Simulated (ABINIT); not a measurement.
# Positron calculation of ReS2 (part 1 of 2)

- system: ReS2 (3 atoms in the cell)
- method: Kohn-Sham DFT of a periodic cell, LDA-PZ, JTH PAW LDA v2.0, no spin polarisation (ABINIT 10.8.3)

The structure was built on a prototype by a generator; it need not be a known phase. The geometry was changed: volume scaled by 0.92.

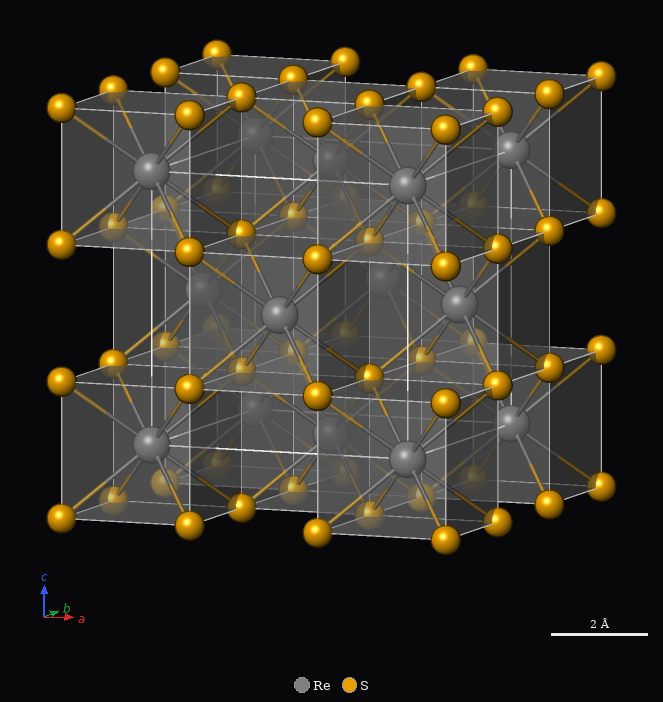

**Figure 1.** The input geometry (polyhedral view of the cell 4 times as large as that of the calculation, set on its symmetry axes, seen slightly off an axis; polyhedra are completed across the faces of the cell). An atom can appear more than once, as a periodic image.

**Input file**
```
# Datasets
ndtset 2

# Pseudopotentials
pp_dirpath "./"
pseudos "Re.LDA_PW-JTH.xml, S.LDA_PW-JTH.xml"

# Structure
acell 3*1.0 Angstrom
rprim
     0.0000000000     2.8905182356     2.8905182356
     2.8905182356     0.0000000000     2.8905182356
     2.8905182356     2.8905182356     0.0000000000
ntypat 2
znucl 75 16
natom 3
typat 1 2 2
chkprim 0
chksymtnons 0
tolsym 1.0e-6
xred
            0.0            0.0            0.0
            1/4            1/4            1/4
            3/4            3/4            3/4

# Plane-wave basis
ecut 12.3
pawecutdg 24.6

# Exchange and correlation
ixc 2

# SCF cycle
nstep 80

# Output
iomode 3
prteig 0
prtebands 0
prtwf 0

# Dataset 1: electrons
kptopt1 1
ngkpt1 6 6 6
nshiftk1 1
shiftk1 0.0 0.0 0.0
nband1 18
occopt1 3
tsmear1 0.05 eV
tolvrs1 1.0e-10
prtden1 1

# Dataset 2: positron in the electrons' density
positron2 1
ixcpositron2 11
getden2 1
kptopt2 0
nkpt2 1
kpt2 0.0 0.0 0.0
nband2 1
occopt2 2
occ2 1.0
posocc2 1.0
toldfe2 1.0e-7
nline2 10
nnsclo2 2
optforces2 0
optstress2 0
prtden2 0
```

Run on 1 thread of AMD EPYC (Zen 5), 32 GiB of memory available, shared host.

Run as:
```bash
abinit run.abi > log 2>&1
```

**Log**
```
.Version 10.8.3 of ABINIT
 DATASET    1 : space group Fm -3 m (#225); Bravais cF (face-center cubic)
================================================================================
 Values of the parameters that define the memory need for DATASET  1.
     intxc =       0    ionmov =       0      iscf =      17    lmnmax =      18
     lnmax =       6     mgfft =      27  mpssoang =       3    mqgrid =    3001
     natom =       3  nloc_mem =       2    nspden =       1   nspinor =       1
    nsppol =       1      nsym =      48    n1xccc =       1    ntypat =       2
    occopt =       3   xclevel =       1
       mpw =         682          nfft =       19683          nkpt =          16
 PAW method is used; the additional fine FFT grid is defined by:
   mgfftf=        36    nfftf =     46656
================================================================================
================================================================================

 DATASET    2 : space group Fm -3 m (#225); Bravais cF (face-center cubic)
================================================================================
 Values of the parameters that define the memory need for DATASET  2.
     intxc =       0    ionmov =       0      iscf =      17    lmnmax =      18
     lnmax =       6     mgfft =      27  mpssoang =       3    mqgrid =    3001
     natom =       3  nloc_mem =       2    nspden =       1   nspinor =       1
    nsppol =       1      nsym =      48    n1xccc =       1    ntypat =       2
    occopt =       2   xclevel =       1
       mpw =         323          nfft =       19683          nkpt =           1
 PAW method is used; the additional fine FFT grid is defined by:
   mgfftf=        36    nfftf =     46656
================================================================================
================================================================================

--------------------------------------------------------------------------------
------------- Echo of variables that govern the present computation ------------
--------------------------------------------------------------------------------
 -outvars: echo values of preprocessed input variables --------
            acell      1.8897261259E+00  1.8897261259E+00  1.8897261259E+00 Bohr
              amu      1.86207000E+02  3.20660000E+01
          chkprim           0
      chksymtnons           0
             ecut      1.23000000E+01 Hartree
           getden1          0
           getden2          1
              ixc           2
      ixcpositron1          1
      ixcpositron2         11
           jdtset        1    2
           kptopt1          1
           kptopt2          0
         kptrlatt        6    0    0      0    6    0      0    0    6
          kptrlen1     4.63490492E+01
          kptrlen2     3.00000000E+01
            natom           3
            nband1         18
            nband2          1
           ndtset           2
            ngfft          27      27      27
          ngfftdg          36      36      36
             nkpt1         16
             nkpt2          1
            nline1          4
            nline2         10
           nnsclo1          0
           nnsclo2          2
            nstep          80
             nsym          48
           ntypat           2
           occopt1          3
           occopt2          2
        optforces1          2
        optforces2          0
        optstress1          1
        optstress2          0
        pawecutdg      2.46000000E+01 Hartree
         positron1          0
         positron2          1
           prtden1          1
           prtden2          0
        prtebands           0
           prteig           0
            prtwf           0
            rprim      0.0000000000E+00  2.8905182356E+00  2.8905182356E+00
                       2.8905182356E+00  0.0000000000E+00  2.8905182356E+00
                       2.8905182356E+00  2.8905182356E+00  0.0000000000E+00
           shiftk1     0.00000000E+00  0.00000000E+00  0.00000000E+00
           shiftk2     5.00000000E-01  5.00000000E-01  5.00000000E-01
          spgroup         225
           toldfe1     0.00000000E+00 Hartree
           toldfe2     1.00000000E-07 Hartree
           tolsym      1.00000000E-06
           tolvrs1     1.00000000E-10
           tolvrs2     0.00000000E+00
           tsmear1     1.83746611E-03 Hartree
           tsmear2     1.00000000E-02 Hartree
            typat      1  2  2
           useylm           1
           xangst      0.0000000000E+00  0.0000000000E+00  0.0000000000E+00
                       1.4452591178E+00  1.4452591178E+00  1.4452591178E+00
                       4.3357773534E+00  4.3357773534E+00  4.3357773534E+00
            xcart      0.0000000000E+00  0.0000000000E+00  0.0000000000E+00
                       2.7311439136E+00  2.7311439136E+00  2.7311439136E+00
                       8.1934317408E+00  8.1934317408E+00  8.1934317408E+00
             xred      0.0000000000E+00  0.0000000000E+00  0.0000000000E+00
                       2.5000000000E-01  2.5000000000E-01  2.5000000000E-01
                       7.5000000000E-01  7.5000000000E-01  7.5000000000E-01
            znucl       75.00000   16.00000

================================================================================

 chkinp: Checking input parameters for consistency, jdtset=   1.

 chkinp: Checking input parameters for consistency, jdtset=   2.

================================================================================
== DATASET  1 ==================================================================

--- !DatasetInfo
iteration_state: {dtset: 1, }
dimensions: {natom: 3, nkpt: 16, mband: 18, nsppol: 1, nspinor: 1, nspden: 1, mpw: 682, }
cutoff_energies: {ecut:  12.3, pawecutdg:  24.6, }
electrons: {nelect:   2.70000000E+01, charge:   0.00000000E+00, occopt:   3.00000000E+00, tsmear:   1.83746611E-03, }
meta: {optdriver: 0, ionmov: 0, optcell: 0, iscf: 17, paral_kgb: 0, }
...

 Exchange-correlation functional for the present dataset will be:
  LDA: Perdew-Zunger-Ceperley-Alder - ixc=2
  J.P.Perdew and A.Zunger, PRB 23, 5048 (1981)

 Real(R)+Recip(G) space primitive vectors, cartesian coordinates (Bohr,Bohr^-1):
 R(1)=  0.0000000  5.4622878  5.4622878  G(1)= -0.0915367  0.0915367  0.0915367
 R(2)=  5.4622878  0.0000000  5.4622878  G(2)=  0.0915367 -0.0915367  0.0915367
 R(3)=  5.4622878  5.4622878  0.0000000  G(3)=  0.0915367  0.0915367 -0.0915367
 Unit cell volume ucvol=  3.2595207E+02 bohr^3
 Angles (23,13,12)=  6.00000000E+01  6.00000000E+01  6.00000000E+01 degrees

 Coarse grid specifications (used for wave-functions):

 getcut: wavevector=  0.0000  0.0000  0.0000  ngfft=  27  27  27
         ecut(hartree)=     12.300   => boxcut(ratio)=   2.13505

 Fine grid specifications (used for densities):

 getcut: wavevector=  0.0000  0.0000  0.0000  ngfft=  36  36  36
         ecut(hartree)=     24.600   => boxcut(ratio)=   2.08728

--- Pseudopotential description ------------------------------------------------
- pspini: atom type   1  psp file is ./Re.LDA_PW-JTH.xml
 Pseudopotential format is: paw10
 basis_size (lnmax)=  6 (lmn_size= 18), orbitals=   0   0   1   1   2   2
 Spheres core radius: rc_sph= 2.21457510
 Shapefunction is BESSEL type: shapef(r,l)=aa(1,l)*jl(q(1,l)*r)+aa(2,l)*jl(q(2,l)*r)
 Radius for shape functions =  2.01218764
 Compensation charge density is not taken into account in XC energy/potential

- pspini: atom type   2  psp file is ./S.LDA_PW-JTH.xml
 Pseudopotential format is: paw10
 basis_size (lnmax)=  4 (lmn_size=  8), orbitals=   0   0   1   1
 Spheres core radius: rc_sph= 1.90380259
 Shapefunction is SIN type: shapef(r)=[sin(pi*r/rshp)/(pi*r/rshp)]**2
 Radius for shape functions =  1.40128485
 Compensation charge density is not taken into account in XC energy/potential

   1.44535346E+03                                ecore*ucvol(ha*bohr**3)
--------------------------------------------------------------------------------

================================================================================

--- !BeginCycle
iteration_state: {dtset: 1, }
solver: {iscf: 17, nstep: 80, nline: 4, wfoptalg: 10, }
tolerances: {tolvrs: 1.00E-10, }
...

     iter   Etot(hartree)      deltaE(h)  residm     nres2
 ETOT  1  -100.97148277703    -1.010E+02 7.219E-01 4.295E+00
 ETOT  2  -101.30127513676    -3.298E-01 2.543E-02 1.126E+00
 ETOT  3  -101.29950306027     1.772E-03 2.198E-03 2.255E-01
 ETOT  4  -101.29895601334     5.470E-04 1.202E-03 8.534E-03
 ETOT  5  -101.29891835979     3.765E-05 3.697E-04 3.446E-03
 ETOT  6  -101.29891264291     5.717E-06 4.634E-04 1.553E-04
 ETOT  7  -101.29891297590    -3.330E-07 3.436E-04 1.277E-05
 ETOT  8  -101.29891301879    -4.289E-08 3.139E-04 1.385E-06
 ETOT  9  -101.29891302594    -7.149E-09 3.851E-04 2.835E-08
 ETOT 10  -101.29891302589     5.008E-11 2.376E-04 1.233E-09
 ETOT 11  -101.29891302589     2.530E-12 3.131E-04 4.526E-11

 At SCF step   11       nres2   =  4.53E-11 < tolvrs=  1.00E-10 =>converged.

 Cartesian components of stress tensor (hartree/bohr^3)
  sigma(1 1)=  3.92476927E-04  sigma(3 2)=  0.00000000E+00
  sigma(2 2)=  3.92476927E-04  sigma(3 1)=  0.00000000E+00
  sigma(3 3)=  3.92476927E-04  sigma(2 1)=  0.00000000E+00

--- !ResultsGS
iteration_state: {dtset: 1, }
comment   : Summary of ground state results
lattice_vectors:
- [  0.0000000,   5.4622878,   5.4622878, ]
- [  5.4622878,   0.0000000,   5.4622878, ]
- [  5.4622878,   5.4622878,   0.0000000, ]
lattice_lengths: [   7.72484,    7.72484,    7.72484, ]
lattice_angles: [ 60.000,  60.000,  60.000, ] # degrees, (23, 13, 12)
lattice_volume:   3.2595207E+02
convergence: {deltae:  2.530E-12, res2:  4.526E-11, residm:  3.131E-04, diffor: null, }
etotal    :  -1.01298913E+02
entropy   :   0.00000000E+00
fermie    :   3.08767290E-01
cartesian_stress_tensor: # hartree/bohr^3
- [  3.92476927E-04,   0.00000000E+00,   0.00000000E+00, ]
- [  0.00000000E+00,   3.92476927E-04,   0.00000000E+00, ]
- [  0.00000000E+00,   0.00000000E+00,   3.92476927E-04, ]
pressure_GPa:  -1.1547E+01
xred      :
- [  0.0000E+00,   0.0000E+00,   0.0000E+00, Re]
- [  2.5000E-01,   2.5000E-01,   2.5000E-01,  S]
- [  7.5000E-01,   7.5000E-01,   7.5000E-01,  S]
cartesian_forces: # hartree/bohr
- [  8.98610255E-31,  -1.28372894E-31,   1.28372894E-31, ]
- [ -2.56745787E-31,   6.41864468E-31,  -1.41210183E-30, ]
- [ -6.41864468E-31,  -5.13491574E-31,   1.28372894E-30, ]
force_length_stats: {min:   9.16765831E-31, max:   1.57224043E-30, mean:   1.33778330E-30, }
...

 Integrated electronic density in atomic spheres:
 ------------------------------------------------
 Atom  Sphere_radius  Integrated_density
    1        2.21458         12.06755790
    2        1.90380          3.54213891
    3        1.90380          3.54213891

================================================================================

 ----iterations are completed or convergence reached----
```

Run time: the ABINIT run behind this (3 atoms in its input) took 5.1 s of wall time on one thread of AMD EPYC 9R45 (Zen 5). The machine was shared with other jobs.
